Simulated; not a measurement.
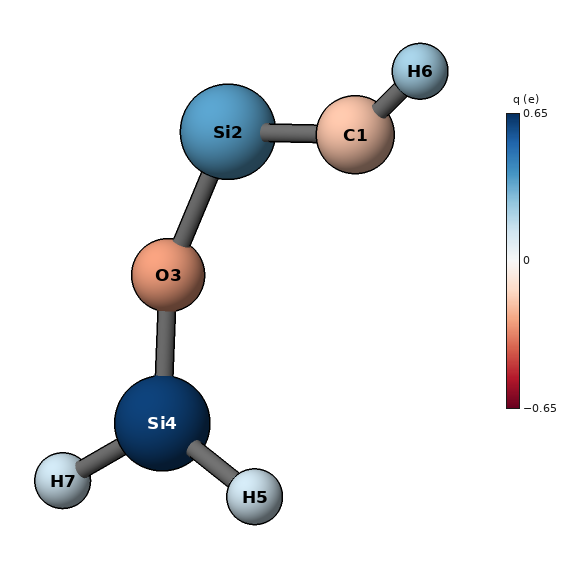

Atoms are coloured by their Mulliken charges. State: charge +1, singlet. The computed structure is the end point of a PBE0-D4/def2-TZVP optimisation. No frequency run is at hand to confirm it as a minimum. Level of theory: RKS PBE0-D4/def2-TZVP.

> Which atom carries the highest charge (most positive or least negative)?

Si4 (0.61 e).

> And the lowest?

O3 (−0.27 e).

Give the Mulliken charges atom by atom.

```json
{"atom": "C1", "value (e)": "−0.19"}
{"atom": "Si2", "value (e)": "0.35"}
{"atom": "O3", "value (e)": "−0.27"}
{"atom": "Si4", "value (e)": "0.61"}
{"atom": "H5", "value (e)": "0.14"}
{"atom": "H6", "value (e)": "0.22"}
{"atom": "H7", "value (e)": "0.14"}
```

Mulliken values depend strongly on the basis set and can even reverse the polarity of a bond.

Time and hardware: the PBE0-D4/def2-TZVP run behind this (7 atoms in its input) took 69 s on 2 threads of Arm Neoverse V2. The host was shared, so the time is rough. The program was a development build.
